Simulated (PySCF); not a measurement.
# Run report: SiSbH$_{4}$Cl, single-point calculation

The run: single-point calculation of SiSbH$_{4}$Cl, SMILES [SiH3][SbH][Cl]. Method and program: PBE0/def2-TZVPP, RKS, dispersion D4, core potentials def2-svp (PySCF 2.14.0).

The geometry was optimised with PBE0-D4/def2-TZVP.

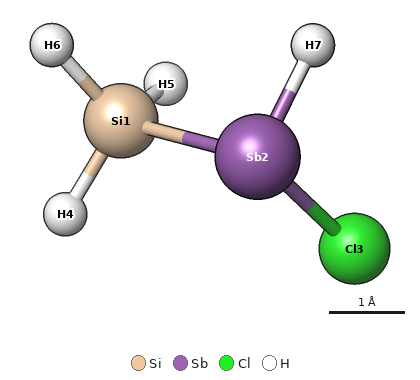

Figure 1. The input geometry (ball-and-stick view, seen at an oblique angle; atoms are numbered from 1 in the order of the input). Sticks mark near contacts. Bond lengths as drawn: Cl–Sb 2.37 Å, H–Sb 1.71 Å, H–Si 1.48 to 1.49 Å and Sb–Si 2.58 Å.

**Input (calc.py)**
```python
from pyscf import gto, dft

mol = gto.Mole()
mol.atom = '''
Si  -0.882320   0.422478  -0.104567
Sb   0.792687  -1.471088   0.433528
Cl   2.231842  -0.858752  -1.344243
H   -1.603204   0.068619  -1.353611
H   -0.170363   1.712827  -0.273181
H   -1.861457   0.521389   1.012352
H    1.564056  -0.459657   1.582203
'''
mol.basis = 'def2-tzvpp'
mol.charge = 0
mol.ecp = {'Sb': 'def2-svp'}
mol.max_memory = 1860
mol.verbose = 3
mol.build()

mf = dft.RKS(mol)
mf.xc = 'pbe0'
mf.conv_tol = 1e-10
mf.grids.level = 5
mf.disp = 'd4'
mf.kernel()
if not mf.converged:
    mf = mf.newton().run(mf.mo_coeff, mf.mo_occ)

etot = mf.e_tot
print(f'total energy: {etot:.8f} hartree')
```

Run on 1 thread of Arm Neoverse V2, 24 GiB of memory available, shared host.

Run as:
```bash
OMP_NUM_THREADS=1 python calc.py
```

**The program's output**
```
converged SCF energy = -992.139393825081
total energy: -992.13939383 hartree
```

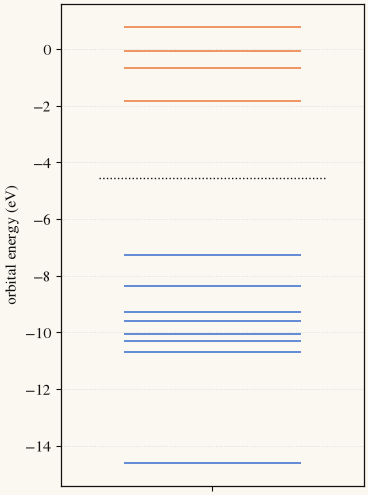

Figure 2. Orbital energies near the frontier; the dotted line parts filled from empty levels, and levels within 0.02 eV of each other stand side by side. Highest filled −7.28 eV, lowest empty −1.82 eV, 5.46 eV apart.

**Summary**

```csv
quantity,value
outcome,converged
total energy,−992.139394 hartree
dispersion energy,−0.005934 hartree
basis functions,190
HOMO,−7.28 eV
LUMO,−1.82 eV
dipole moment,2.35 D
wall time,68 s
peak memory,1.8 GiB
```
